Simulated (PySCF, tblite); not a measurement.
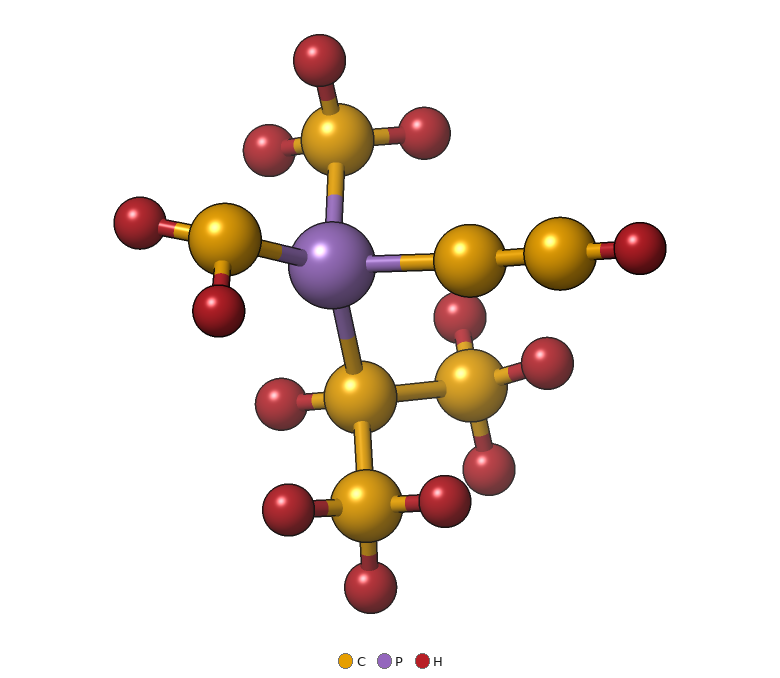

A ball-and-stick model of a molecule.

The computed structure is the end point of a GFN2-xTB optimisation. A GFN2-xTB frequency run at this geometry shows a minimum.

**Which formula does it have?**

C₇H₁₃P, 21 atoms: 7 carbon, 13 hydrogen and 1 phosphorus.

**Write the SMILES.**

C#C[P@@](=C)(C)C(C)C

**Which point group does it belong to?**

C1.

**Name some functional groups or characteristic bonds that it holds.**

Among them: alkyne.

The parts below concern this one geometry. Atoms keep their numbers from picture to picture.

Electronic properties

A GFN2-xTB frequency run at this geometry shows a minimum. Level of theory: PBE0/pcSseg-1, gas phase (PySCF 2.14.0).

Predict the main results.

- dipole moment: 3.28 D
- HOMO energy (Kohn–Sham orbital): −5.24 eV
- LUMO energy (Kohn–Sham orbital): −0.10 eV
- HOMO–LUMO gap: 5.15 eV

NMR shielding

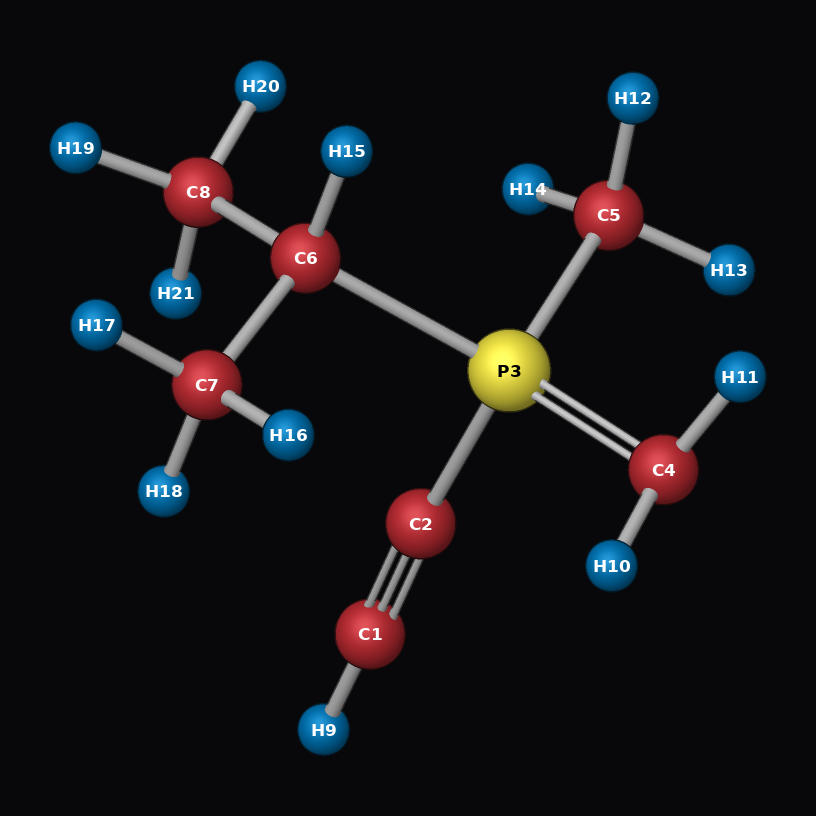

The questions are on isotropic NMR shieldings of the C atoms. A GFN2-xTB frequency run at this geometry shows a minimum. Level of theory: GIAO PBE0/pcSseg-1 NMR shielding, non-relativistic, gas phase (PySCF 2.14.0).

**Which C atom is the most shielded (lowest chemical shift)?**

C4 (186.7 ppm).

**Which C atom is the least shielded (highest chemical shift)?**

C1 (88.7 ppm).

**How wide is the range of C shifts?**

98.0 ppm.

List the isotropic NMR shieldings of the C atoms.

```json
{"atom": "C1", "σ (ppm)": "88.7"}
{"atom": "C2", "σ (ppm)": "103.3"}
{"atom": "C4", "σ (ppm)": "186.7"}
{"atom": "C5", "σ (ppm)": "170.5"}
{"atom": "C6", "σ (ppm)": "142.4"}
{"atom": "C7", "σ (ppm)": "168.7"}
{"atom": "C8", "σ (ppm)": "166.1"}
```

Charges

The questions are on IAO charges. A GFN2-xTB frequency run at this geometry shows a minimum. Method: PBE0/pcSseg-1, gas phase (PySCF 2.14.0).

Give the IAO charges atom by atom.

```
atom  value (e)
  C1      −0.18
  C2      −0.30
  P3       1.20
  C4      −0.90
  C5      −0.64
  C6      −0.32
  C7      −0.42
  C8      −0.42
  H9       0.21
 H10       0.14
 H11       0.14
 H12       0.16
 H13       0.18
 H14       0.17
 H15       0.14
 H16       0.14
 H17       0.14
 H18       0.14
 H19       0.14
 H20       0.14
 H21       0.14
```

Bond orders

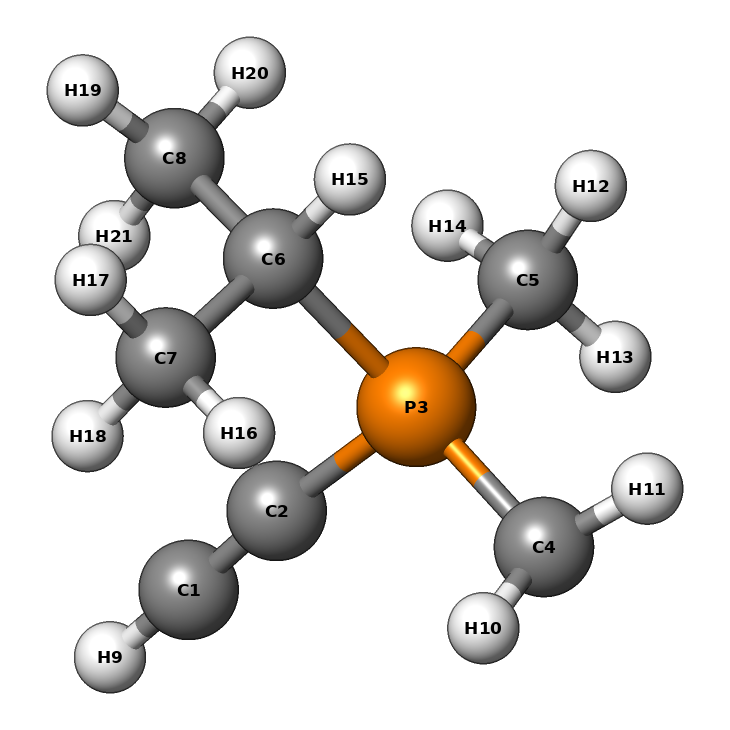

Every bond is drawn as one stick. A GFN2-xTB frequency run at this geometry shows a minimum. Level of theory: PBE0/pcSseg-1 (PySCF 2.14.0).

**Which bond between heavy atoms has the highest Mayer bond order?**

C1–C2, 2.59, at a length of 1.202 Å.

List the Mayer bond orders of C1–C2, C2–P3, P3–C4, P3–C5, P3–C6, C6–C7, C6–C8 (bonds between heavy atoms, one of each equivalent set).

```tsv
bond	Mayer order	length (Å)
C1–C2	2.59	1.202
C2–P3	0.80	1.766
P3–C4	1.62	1.701
P3–C5	1.02	1.824
P3–C6	0.81	1.903
C6–C7	1.02	1.524
C6–C8	1.00	1.522
```

The geometry is semi-empirical. Around P such bond lengths and angles can be off by a tenth of an ångström or more and by several degrees, and values that hang on the shape move with them.

Time and hardware: one of the runs behind this, the PBE0/pcSseg-1 NMR shielding run (21 atoms in its input), took 45 s (wall time) on one thread (processor not recorded).
